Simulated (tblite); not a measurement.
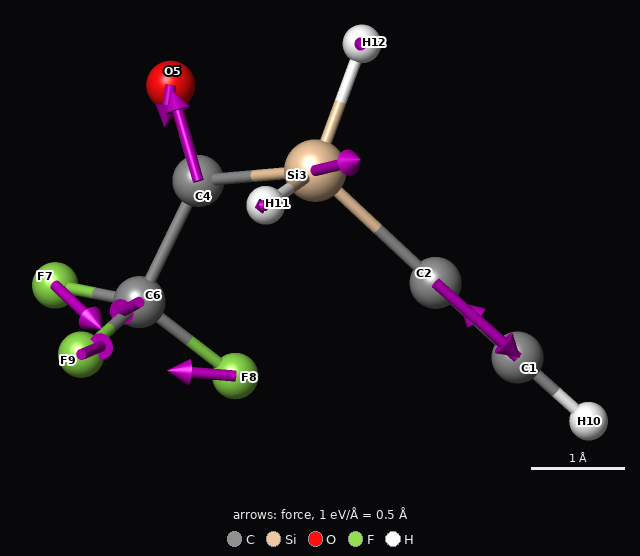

Starting geometry of C$_{4}$H$_{3}$F$_{3}$OSi with the computed forces as purple arrows. Style: ball-and-stick. Shown at a tilt.

These are results of tblite, GFN2-xTB geometry optimisation, gas phase, not measurements. 

### Is this structure relaxed? If not, where do the atoms go?

It isn't relaxed: the largest force vector, on C2, is 2.50 eV/Å. The final displacements follow the starting forces only in part (cosine between the two patterns 0.31). The atom that moves furthest after the best rigid fit is F9 (0.24 Å). Largest moves by element: F 0.24 Å, H 0.22 Å, O 0.19 Å, C 0.12 Å, Si 0.10 Å. Some distances before and after: Si3–C4 1.851 → 1.931 Å, C6–F7 1.392 → 1.332 Å, C4–C6 1.494 → 1.547 Å, C6–F8 1.378 → 1.343 Å. Among the angles between lasting bonds that change: Si3–C4–O5 117.1° → 125.3°, H11–Si3–H12 109.6° → 115.5°, C4–Si3–H11 112.8° → 106.9°. After 56 geometry steps the energy has fallen by 0.385 eV.

The GFN2-xTB geometry optimisation behind this (12 atoms in its input) took 1 s on one thread of Intel Xeon at 2.5 GHz, with a peak memory of 0.18 GiB. The host was shared, so the time is rough.
